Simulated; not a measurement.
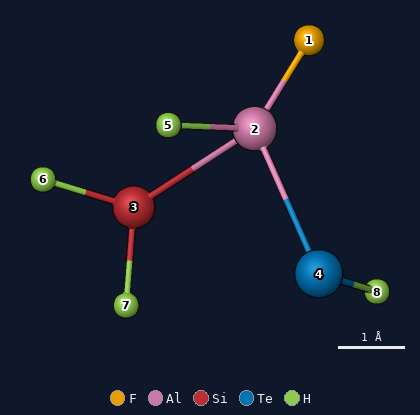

**Figure 1.** The input geometry (ball-and-stick view, seen at a tilt; atoms are numbered from 1 in the order of the input). Sticks mark near contacts.

**Molecular dynamics, with input and output: AlSiH4TeF (part 1 of 5)**

- system: AlSiH4TeF
- method: RKS PBE-D4/def2-SVP

It belongs to a series of runs on one base structure; here: dynamics from the highest image of the converged band. Figures and captions count atoms from 1; the log counts them from 0 in places.

The program's output
```
Engine: dft, x86_64-unknown-linux-gnu
Functional definition: PBE
  parameter kappa = 0.804
  parameter beta = 0.06672455060314922
  exchange = pbe_x(kappa = kappa, mu = beta*pi^2/3)
  correlation = pbe_c(beta = beta)
1089 factors; their error is unknown
mean field evaluation 1: about -24530.3934 eV, gradient 3.8e1 eV
mean field evaluation 2: about -24502.1575 eV, gradient 1.3e2 eV
mean field evaluation 4: about -24533.0594 eV, gradient 7.0e0 eV
mean field evaluation 8: about -24533.2893 eV, gradient 1.0e-1 eV
mean field evaluation 16: about -24533.2298 eV, gradient 4.8e-4 eV
mean field -24533.22981763 eV, -901.5795665776 hartree, gradient 3.4e-5 eV, S^2 0.000000; 0 other end points of the search recorded, 0 dependent functions left out
the calculation of the forces begins
reference -24533.22985693 eV, -901.5795680218 hartree; 32, 32 occupied and 64, 64 virtual orbitals, 1089 factors
md step     0: t =     0.00 fs  T =   300.0 K  F+E_penalty+E_count = -24533.46039358 eV  E_kin = 0.232668 eV  conserved = -24533.22772558 eV  (29 SCF iters)
these checks for a lower state are left out or cut short: starts, cluster_reference, orbital_swaps, neighbouring_geometries, increment
1089 factors; their error is unknown
mean field -24533.22858321 eV, -901.5795212134 hartree, gradient 1.1e-5 eV, S^2 0.000000; 0 other end points of the search recorded, 0 dependent functions left out
the calculation of the forces begins
reference -24533.22862256 eV, -901.5795226595 hartree; 32, 32 occupied and 64, 64 virtual orbitals, 1089 factors
md step     1: t =     0.50 fs  T =   298.1 K  F+E_penalty+E_count = -24533.45890074 eV  E_kin = 0.231185 eV  conserved = -24533.22771567 eV  (31 SCF iters)
[... from here on the SCF iterations and repeated set-up lines of each step are left out, up to the last step ...]
md step     2: t =     1.00 fs  T =   292.8 K  F+E_penalty+E_count = -24533.45475791 eV  E_kin = 0.227064 eV  conserved = -24533.22769439 eV  (31 SCF iters)
md step     3: t =     1.50 fs  T =   284.5 K  F+E_penalty+E_count = -24533.44829250 eV  E_kin = 0.220628 eV  conserved = -24533.22766449 eV  (31 SCF iters)
md step     4: t =     2.00 fs  T =   273.8 K  F+E_penalty+E_count = -24533.43997143 eV  E_kin = 0.212342 eV  conserved = -24533.22762929 eV  (31 SCF iters)
md step     5: t =     2.50 fs  T =   261.4 K  F+E_penalty+E_count = -24533.43034904 eV  E_kin = 0.202757 eV  conserved = -24533.22759179 eV  (30 SCF iters)
md step     6: t =     3.00 fs  T =   248.2 K  F+E_penalty+E_count = -24533.42001510 eV  E_kin = 0.192459 eV  conserved = -24533.22755568 eV  (31 SCF iters)
md step     7: t =     3.50 fs  T =   234.7 K  F+E_penalty+E_count = -24533.40954321 eV  E_kin = 0.182020 eV  conserved = -24533.22752350 eV  (31 SCF iters)
md step     8: t =     4.00 fs  T =   221.7 K  F+E_penalty+E_count = -24533.39944854 eV  E_kin = 0.171952 eV  conserved = -24533.22749686 eV  (31 SCF iters)
md step     9: t =     4.50 fs  T =   209.8 K  F+E_penalty+E_count = -24533.39015570 eV  E_kin = 0.162678 eV  conserved = -24533.22747745 eV  (24 SCF iters)
md step    10: t =     5.00 fs  T =   199.2 K  F+E_penalty+E_count = -24533.38197483 eV  E_kin = 0.154509 eV  conserved = -24533.22746594 eV  (24 SCF iters)
md step    11: t =     5.50 fs  T =   190.3 K  F+E_penalty+E_count = -24533.37508998 eV  E_kin = 0.147628 eV  conserved = -24533.22746245 eV  (24 SCF iters)
md step    12: t =     6.00 fs  T =   183.2 K  F+E_penalty+E_count = -24533.36955693 eV  E_kin = 0.142090 eV  conserved = -24533.22746653 eV  (24 SCF iters)
md step    13: t =     6.50 fs  T =   177.7 K  F+E_penalty+E_count = -24533.36531041 eV  E_kin = 0.137833 eV  conserved = -24533.22747725 eV  (25 SCF iters)
md step    14: t =     7.00 fs  T =   173.7 K  F+E_penalty+E_count = -24533.36217985 eV  E_kin = 0.134686 eV  conserved = -24533.22749349 eV  (31 SCF iters)
md step    15: t =     7.50 fs  T =   170.7 K  F+E_penalty+E_count = -24533.35991099 eV  E_kin = 0.132398 eV  conserved = -24533.22751303 eV  (31 SCF iters)
md step    16: t =     8.00 fs  T =   168.5 K  F+E_penalty+E_count = -24533.35819604 eV  E_kin = 0.130662 eV  conserved = -24533.22753421 eV  (31 SCF iters)
md step    17: t =     8.50 fs  T =   166.5 K  F+E_penalty+E_count = -24533.35670501 eV  E_kin = 0.129150 eV  conserved = -24533.22755471 eV  (31 SCF iters)
md step    18: t =     9.00 fs  T =   164.5 K  F+E_penalty+E_count = -24533.35512127 eV  E_kin = 0.127549 eV  conserved = -24533.22757249 eV  (31 SCF iters)
md step    19: t =     9.50 fs  T =   161.9 K  F+E_penalty+E_count = -24533.35317514 eV  E_kin = 0.125589 eV  conserved = -24533.22758565 eV  (28 SCF iters)
md step    20: t =    10.00 fs  T =   158.7 K  F+E_penalty+E_count = -24533.35067416 eV  E_kin = 0.123082 eV  conserved = -24533.22759264 eV  (32 SCF iters)
md step    21: t =    10.50 fs  T =   154.6 K  F+E_penalty+E_count = -24533.34752629 eV  E_kin = 0.119934 eV  conserved = -24533.22759233 eV  (32 SCF iters)
md step    22: t =    11.00 fs  T =   149.8 K  F+E_penalty+E_count = -24533.34375423 eV  E_kin = 0.116169 eV  conserved = -24533.22758497 eV  (32 SCF iters)
md step    23: t =    11.50 fs  T =   144.3 K  F+E_penalty+E_count = -24533.33949592 eV  E_kin = 0.111925 eV  conserved = -24533.22757105 eV  (32 SCF iters)
md step    24: t =    12.00 fs  T =   138.5 K  F+E_penalty+E_count = -24533.33499383 eV  E_kin = 0.107442 eV  conserved = -24533.22755190 eV  (32 SCF iters)
md step    25: t =    12.50 fs  T =   132.9 K  F+E_penalty+E_count = -24533.33057087 eV  E_kin = 0.103041 eV  conserved = -24533.22752967 eV  (32 SCF iters)
md step    26: t =    13.00 fs  T =   127.8 K  F+E_penalty+E_count = -24533.32659474 eV  E_kin = 0.099088 eV  conserved = -24533.22750710 eV  (31 SCF iters)
md step    27: t =    13.50 fs  T =   123.7 K  F+E_penalty+E_count = -24533.32343362 eV  E_kin = 0.095946 eV  conserved = -24533.22748728 eV  (31 SCF iters)
md step    28: t =    14.00 fs  T =   121.1 K  F+E_penalty+E_count = -24533.32140737 eV  E_kin = 0.093934 eV  conserved = -24533.22747325 eV  (32 SCF iters)
md step    29: t =    14.50 fs  T =   120.3 K  F+E_penalty+E_count = -24533.32074022 eV  E_kin = 0.093273 eV  conserved = -24533.22746747 eV  (31 SCF iters)
md step    30: t =    15.00 fs  T =   121.3 K  F+E_penalty+E_count = -24533.32152286 eV  E_kin = 0.094051 eV  conserved = -24533.22747203 eV  (31 SCF iters)
md step    31: t =    15.50 fs  T =   124.0 K  F+E_penalty+E_count = -24533.32368804 eV  E_kin = 0.096202 eV  conserved = -24533.22748586 eV  (31 SCF iters)
md step    32: t =    16.00 fs  T =   128.3 K  F+E_penalty+E_count = -24533.32701405 eV  E_kin = 0.099506 eV  conserved = -24533.22750804 eV  (31 SCF iters)
md step    33: t =    16.50 fs  T =   133.6 K  F+E_penalty+E_count = -24533.33114687 eV  E_kin = 0.103611 eV  conserved = -24533.22753568 eV  (31 SCF iters)
md step    34: t =    17.00 fs  T =   139.4 K  F+E_penalty+E_count = -24533.33564664 eV  E_kin = 0.108082 eV  conserved = -24533.22756488 eV  (31 SCF iters)
md step    35: t =    17.50 fs  T =   145.0 K  F+E_penalty+E_count = -24533.34004751 eV  E_kin = 0.112456 eV  conserved = -24533.22759166 eV  (32 SCF iters)
md step    36: t =    18.00 fs  T =   150.0 K  F+E_penalty+E_count = -24533.34391975 eV  E_kin = 0.116307 eV  conserved = -24533.22761265 eV  (32 SCF iters)
md step    37: t =    18.50 fs  T =   153.8 K  F+E_penalty+E_count = -24533.34692305 eV  E_kin = 0.119298 eV  conserved = -24533.22762533 eV  (31 SCF iters)
md step    38: t =    19.00 fs  T =   156.3 K  F+E_penalty+E_count = -24533.34884358 eV  E_kin = 0.121214 eV  conserved = -24533.22762918 eV  (31 SCF iters)
md step    39: t =    19.50 fs  T =   157.3 K  F+E_penalty+E_count = -24533.34960762 eV  E_kin = 0.121983 eV  conserved = -24533.22762449 eV  (31 SCF iters)
md step    40: t =    20.00 fs  T =   156.9 K  F+E_penalty+E_count = -24533.34927627 eV  E_kin = 0.121664 eV  conserved = -24533.22761275 eV  (32 SCF iters)
md step    41: t =    20.50 fs  T =   155.3 K  F+E_penalty+E_count = -24533.34802259 eV  E_kin = 0.120426 eV  conserved = -24533.22759615 eV  (32 SCF iters)
md step    42: t =    21.00 fs  T =   152.8 K  F+E_penalty+E_count = -24533.34609893 eV  E_kin = 0.118522 eV  conserved = -24533.22757688 eV  (32 SCF iters)
md step    43: t =    21.50 fs  T =   149.9 K  F+E_penalty+E_count = -24533.34380141 eV  E_kin = 0.116244 eV  conserved = -24533.22755718 eV  (32 SCF iters)
md step    44: t =    22.00 fs  T =   146.9 K  F+E_penalty+E_count = -24533.34143638 eV  E_kin = 0.113898 eV  conserved = -24533.22753864 eV  (32 SCF iters)
md step    45: t =    22.50 fs  T =   144.1 K  F+E_penalty+E_count = -24533.33929439 eV  E_kin = 0.111772 eV  conserved = -24533.22752236 eV  (31 SCF iters)
md step    46: t =    23.00 fs  T =   142.0 K  F+E_penalty+E_count = -24533.33763304 eV  E_kin = 0.110124 eV  conserved = -24533.22750907 eV  (30 SCF iters)
md step    47: t =    23.50 fs  T =   140.8 K  F+E_penalty+E_count = -24533.33666815 eV  E_kin = 0.109170 eV  conserved = -24533.22749811 eV  (31 SCF iters)
md step    48: t =    24.00 fs  T =   140.7 K  F+E_penalty+E_count = -24533.33657597 eV  E_kin = 0.109087 eV  conserved = -24533.22748942 eV  (31 SCF iters)
md step    49: t =    24.50 fs  T =   141.9 K  F+E_penalty+E_count = -24533.33749812 eV  E_kin = 0.110016 eV  conserved = -24533.22748232 eV  (31 SCF iters)
md step    50: t =    25.00 fs  T =   144.5 K  F+E_penalty+E_count = -24533.33955055 eV  E_kin = 0.112074 eV  conserved = -24533.22747634 eV  (30 SCF iters)
md step    51: t =    25.50 fs  T =   148.7 K  F+E_penalty+E_count = -24533.34283023 eV  E_kin = 0.115359 eV  conserved = -24533.22747135 eV  (31 SCF iters)
md step    52: t =    26.00 fs  T =   154.7 K  F+E_penalty+E_count = -24533.34741632 eV  E_kin = 0.119949 eV  conserved = -24533.22746780 eV  (32 SCF iters)
md step    53: t =    26.50 fs  T =   162.3 K  F+E_penalty+E_count = -24533.35336241 eV  E_kin = 0.125896 eV  conserved = -24533.22746620 eV  (32 SCF iters)
md step    54: t =    27.00 fs  T =   171.8 K  F+E_penalty+E_count = -24533.36068240 eV  E_kin = 0.133213 eV  conserved = -24533.22746912 eV  (32 SCF iters)
md step    55: t =    27.50 fs  T =   182.9 K  F+E_penalty+E_count = -24533.36932410 eV  E_kin = 0.141846 eV  conserved = -24533.22747772 eV  (32 SCF iters)
md step    56: t =    28.00 fs  T =   195.5 K  F+E_penalty+E_count = -24533.37914625 eV  E_kin = 0.151653 eV  conserved = -24533.22749325 eV  (32 SCF iters)
md step    57: t =    28.50 fs  T =   209.4 K  F+E_penalty+E_count = -24533.38989955 eV  E_kin = 0.162383 eV  conserved = -24533.22751615 eV  (30 SCF iters)
md step    58: t =    29.00 fs  T =   223.9 K  F+E_penalty+E_count = -24533.40122229 eV  E_kin = 0.173677 eV  conserved = -24533.22754533 eV  (32 SCF iters)
md step    59: t =    29.50 fs  T =   238.6 K  F+E_penalty+E_count = -24533.41265827 eV  E_kin = 0.185080 eV  conserved = -24533.22757797 eV  (32 SCF iters)
md step    60: t =    30.00 fs  T =   252.8 K  F+E_penalty+E_count = -24533.42369999 eV  E_kin = 0.196090 eV  conserved = -24533.22761036 eV  (32 SCF iters)
md step    61: t =    30.50 fs  T =   265.9 K  F+E_penalty+E_count = -24533.43385154 eV  E_kin = 0.206214 eV  conserved = -24533.22763715 eV  (31 SCF iters)
md step    62: t =    31.00 fs  T =   277.3 K  F+E_penalty+E_count = -24533.44270623 eV  E_kin = 0.215053 eV  conserved = -24533.22765360 eV  (32 SCF iters)
md step    63: t =    31.50 fs  T =   286.7 K  F+E_penalty+E_count = -24533.45002067 eV  E_kin = 0.222364 eV  conserved = -24533.22765667 eV  (32 SCF iters)
md step    64: t =    32.00 fs  T =   294.1 K  F+E_penalty+E_count = -24533.45576745 eV  E_kin = 0.228124 eV  conserved = -24533.22764384 eV  (32 SCF iters)
md step    65: t =    32.50 fs  T =   299.8 K  F+E_penalty+E_count = -24533.46015943 eV  E_kin = 0.232542 eV  conserved = -24533.22761698 eV  (31 SCF iters)
md step    66: t =    33.00 fs  T =   304.4 K  F+E_penalty+E_count = -24533.46362560 eV  E_kin = 0.236045 eV  conserved = -24533.22758028 eV  (31 SCF iters)
md step    67: t =    33.50 fs  T =   308.4 K  F+E_penalty+E_count = -24533.46674665 eV  E_kin = 0.239207 eV  conserved = -24533.22753993 eV  (31 SCF iters)
md step    68: t =    34.00 fs  T =   312.9 K  F+E_penalty+E_count = -24533.47015797 eV  E_kin = 0.242655 eV  conserved = -24533.22750333 eV  (31 SCF iters)
md step    69: t =    34.50 fs  T =   318.4 K  F+E_penalty+E_count = -24533.47443816 eV  E_kin = 0.246961 eV  conserved = -24533.22747689 eV  (31 SCF iters)
md step    70: t =    35.00 fs  T =   325.6 K  F+E_penalty+E_count = -24533.48000851 eV  E_kin = 0.252543 eV  conserved = -24533.22746513 eV  (31 SCF iters)
md step    71: t =    35.50 fs  T =   334.7 K  F+E_penalty+E_count = -24533.48706357 eV  E_kin = 0.259594 eV  conserved = -24533.22746952 eV  (30 SCF iters)
md step    72: t =    36.00 fs  T =   345.6 K  F+E_penalty+E_count = -24533.49554721 eV  E_kin = 0.268059 eV  conserved = -24533.22748808 eV  (31 SCF iters)
md step    73: t =    36.50 fs  T =   358.0 K  F+E_penalty+E_count = -24533.50517772 eV  E_kin = 0.277661 eV  conserved = -24533.22751713 eV  (30 SCF iters)
md step    74: t =    37.00 fs  T =   371.3 K  F+E_penalty+E_count = -24533.51550878 eV  E_kin = 0.287958 eV  conserved = -24533.22755102 eV  (30 SCF iters, 3 dispersion substeps)
md step    75: t =    37.50 fs  T =   384.8 K  F+E_penalty+E_count = -24533.52601412 eV  E_kin = 0.298430 eV  conserved = -24533.22758397 eV  (30 SCF iters, 3 dispersion substeps)
md step    76: t =    38.00 fs  T =   397.9 K  F+E_penalty+E_count = -24533.53617433 eV  E_kin = 0.308563 eV  conserved = -24533.22761135 eV  (29 SCF iters, 3 dispersion substeps)
md step    77: t =    38.50 fs  T =   409.9 K  F+E_penalty+E_count = -24533.54555029 eV  E_kin = 0.317920 eV  conserved = -24533.22762984 eV  (30 SCF iters, 3 dispersion substeps)
md step    78: t =    39.00 fs  T =   420.6 K  F+E_penalty+E_count = -24533.55383547 eV  E_kin = 0.326197 eV  conserved = -24533.22763801 eV  (30 SCF iters, 3 dispersion substeps)
md step    79: t =    39.50 fs  T =   429.7 K  F+E_penalty+E_count = -24533.56088314 eV  E_kin = 0.333248 eV  conserved = -24533.22763545 eV  (30 SCF iters, 3 dispersion substeps)
md step    80: t =    40.00 fs  T =   437.2 K  F+E_penalty+E_count = -24533.56671367 eV  E_kin = 0.339091 eV  conserved = -24533.22762304 eV  (30 SCF iters, 3 dispersion substeps)
md step    81: t =    40.50 fs  T =   443.4 K  F+E_penalty+E_count = -24533.57150425 eV  E_kin = 0.343902 eV  conserved = -24533.22760188 eV  (30 SCF iters, 3 dispersion substeps)
md step    82: t =    41.00 fs  T =   448.7 K  F+E_penalty+E_count = -24533.57556955 eV  E_kin = 0.347996 eV  conserved = -24533.22757404 eV  (30 SCF iters, 3 dispersion substeps)
md step    83: t =    41.50 fs  T =   453.6 K  F+E_penalty+E_count = -24533.57933285 eV  E_kin = 0.351791 eV  conserved = -24533.22754149 eV  (30 SCF iters, 3 dispersion substeps)
md step    84: t =    42.00 fs  T =   458.7 K  F+E_penalty+E_count = -24533.58329254 eV  E_kin = 0.355786 eV  conserved = -24533.22750689 eV  (30 SCF iters, 3 dispersion substeps)
md step    85: t =    42.50 fs  T =   464.8 K  F+E_penalty+E_count = -24533.58798097 eV  E_kin = 0.360508 eV  conserved = -24533.22747320 eV  (30 SCF iters, 3 dispersion substeps)
md step    86: t =    43.00 fs  T =   472.5 K  F+E_penalty+E_count = -24533.59391701 eV  E_kin = 0.366474 eV  conserved = -24533.22744340 eV  (30 SCF iters, 3 dispersion substeps)
md step    87: t =    43.50 fs  T =   482.4 K  F+E_penalty+E_count = -24533.60155491 eV  E_kin = 0.374133 eV  conserved = -24533.22742183 eV  (31 SCF iters, 3 dispersion substeps)
md step    88: t =    44.00 fs  T =   494.9 K  F+E_penalty+E_count = -24533.61122741 eV  E_kin = 0.383816 eV  conserved = -24533.22741129 eV  (30 SCF iters, 3 dispersion substeps)
md step    89: t =    44.50 fs  T =   510.2 K  F+E_penalty+E_count = -24533.62309771 eV  E_kin = 0.395684 eV  conserved = -24533.22741420 eV  (30 SCF iters, 3 dispersion substeps)
md step    90: t =    45.00 fs  T =   528.3 K  F+E_penalty+E_count = -24533.63712215 eV  E_kin = 0.409690 eV  conserved = -24533.22743172 eV  (30 SCF iters, 3 dispersion substeps)
md step    91: t =    45.50 fs  T =   548.7 K  F+E_penalty+E_count = -24533.65303415 eV  E_kin = 0.425571 eV  conserved = -24533.22746326 eV  (29 SCF iters, 3 dispersion substeps)
md step    92: t =    46.00 fs  T =   571.0 K  F+E_penalty+E_count = -24533.67035486 eV  E_kin = 0.442848 eV  conserved = -24533.22750637 eV  (29 SCF iters, 3 dispersion substeps)
md step    93: t =    46.50 fs  T =   594.2 K  F+E_penalty+E_count = -24533.68843255 eV  E_kin = 0.460876 eV  conserved = -24533.22755697 eV  (30 SCF iters, 3 dispersion substeps)
md step    94: t =    47.00 fs  T =   617.5 K  F+E_penalty+E_count = -24533.70650766 eV  E_kin = 0.478898 eV  conserved = -24533.22760965 eV  (30 SCF iters, 3 dispersion substeps)
md step    95: t =    47.50 fs  T =   639.7 K  F+E_penalty+E_count = -24533.72379748 eV  E_kin = 0.496138 eV  conserved = -24533.22765908 eV  (31 SCF iters, 3 dispersion substeps)
md step    96: t =    48.00 fs  T =   660.0 K  F+E_penalty+E_count = -24533.73958675 eV  E_kin = 0.511888 eV  conserved = -24533.22769837 eV  (30 SCF iters, 3 dispersion substeps)
md step    97: t =    48.50 fs  T =   677.7 K  F+E_penalty+E_count = -24533.75332161 eV  E_kin = 0.525599 eV  conserved = -24533.22772309 eV  (29 SCF iters, 3 dispersion substeps)
md step    98: t =    49.00 fs  T =   692.3 K  F+E_penalty+E_count = -24533.76468477 eV  E_kin = 0.536955 eV  conserved = -24533.22772956 eV  (30 SCF iters, 3 dispersion substeps)
md step    99: t =    49.50 fs  T =   703.9 K  F+E_penalty+E_count = -24533.77364996 eV  E_kin = 0.545934 eV  conserved = -24533.22771625 eV  (30 SCF iters, 3 dispersion substeps)
md step   100: t =    50.00 fs  T =   712.8 K  F+E_penalty+E_count = -24533.78050233 eV  E_kin = 0.552818 eV  conserved = -24533.22768422 eV  (30 SCF iters, 3 dispersion substeps)
md step   101: t =    50.50 fs  T =   719.7 K  F+E_penalty+E_count = -24533.78581806 eV  E_kin = 0.558181 eV  conserved = -24533.22763720 eV  (30 SCF iters, 3 dispersion substeps)
md step   102: t =    51.00 fs  T =   725.7 K  F+E_penalty+E_count = -24533.79040043 eV  E_kin = 0.562818 eV  conserved = -24533.22758211 eV  (30 SCF iters, 3 dispersion substeps)
md step   103: t =    51.50 fs  T =   731.9 K  F+E_penalty+E_count = -24533.79517228 eV  E_kin = 0.567645 eV  conserved = -24533.22752712 eV  (30 SCF iters, 3 dispersion substeps)
md step   104: t =    52.00 fs  T =   739.5 K  F+E_penalty+E_count = -24533.80104108 eV  E_kin = 0.573560 eV  conserved = -24533.22748135 eV  (29 SCF iters, 3 dispersion substeps)
md step   105: t =    52.50 fs  T =   749.5 K  F+E_penalty+E_count = -24533.80875435 eV  E_kin = 0.581301 eV  conserved = -24533.22745351 eV  (29 SCF iters, 3 dispersion substeps)
md step   106: t =    53.00 fs  T =   762.4 K  F+E_penalty+E_count = -24533.81877130 eV  E_kin = 0.591323 eV  conserved = -24533.22744852 eV  (29 SCF iters, 3 dispersion substeps)
md step   107: t =    53.50 fs  T =   778.4 K  F+E_penalty+E_count = -24533.83118269 eV  E_kin = 0.603715 eV  conserved = -24533.22746773 eV  (29 SCF iters, 3 dispersion substeps)
md step   108: t =    54.00 fs  T =   797.1 K  F+E_penalty+E_count = -24533.84569202 eV  E_kin = 0.618185 eV  conserved = -24533.22750750 eV  (30 SCF iters, 3 dispersion substeps)
md step   109: t =    54.50 fs  T =   817.6 K  F+E_penalty+E_count = -24533.86166687 eV  E_kin = 0.634106 eV  conserved = -24533.22756099 eV  (30 SCF iters, 3 dispersion substeps)
md step   110: t =    55.00 fs  T =   838.9 K  F+E_penalty+E_count = -24533.87824604 eV  E_kin = 0.650626 eV  conserved = -24533.22761984 eV  (30 SCF iters, 3 dispersion substeps)
md step   111: t =    55.50 fs  T =   859.8 K  F+E_penalty+E_count = -24533.89447733 eV  E_kin = 0.666803 eV  conserved = -24533.22767405 eV  (30 SCF iters, 3 dispersion substeps)
md step   112: t =    56.00 fs  T =   879.0 K  F+E_penalty+E_count = -24533.90946493 eV  E_kin = 0.681748 eV  conserved = -24533.22771655 eV  (30 SCF iters, 3 dispersion substeps)
md step   113: t =    56.50 fs  T =   895.8 K  F+E_penalty+E_count = -24533.92249088 eV  E_kin = 0.694749 eV  conserved = -24533.22774157 eV  (30 SCF iters, 3 dispersion substeps)
md step   114: t =    57.00 fs  T =   909.5 K  F+E_penalty+E_count = -24533.93310350 eV  E_kin = 0.705357 eV  conserved = -24533.22774700 eV  (30 SCF iters, 3 dispersion substeps)
md step   115: t =    57.50 fs  T =   919.9 K  F+E_penalty+E_count = -24533.94115781 eV  E_kin = 0.713425 eV  conserved = -24533.22773312 eV  (30 SCF iters, 3 dispersion substeps)
md step   116: t =    58.00 fs  T =   927.2 K  F+E_penalty+E_count = -24533.94681263 eV  E_kin = 0.719110 eV  conserved = -24533.22770230 eV  (30 SCF iters, 3 dispersion substeps)
md step   117: t =    58.50 fs  T =   932.0 K  F+E_penalty+E_count = -24533.95049122 eV  E_kin = 0.722831 eV  conserved = -24533.22766018 eV  (29 SCF iters, 3 dispersion substeps)
```

Time and hardware: the PBE-D4/def2-SVP dynamics run behind this (8 atoms in its input) took 3 min of wall time on 2 threads of Intel Xeon 6975P-C (Granite Rapids), with a peak memory of 0.15 GiB. Launch command: `dft run input.yaml --threads 2 --pin off --max-ram 3072MiB --backend cpu --events-out ev --progress --plain --runs-dir out`. The host was shared with other jobs. The program was a development build.
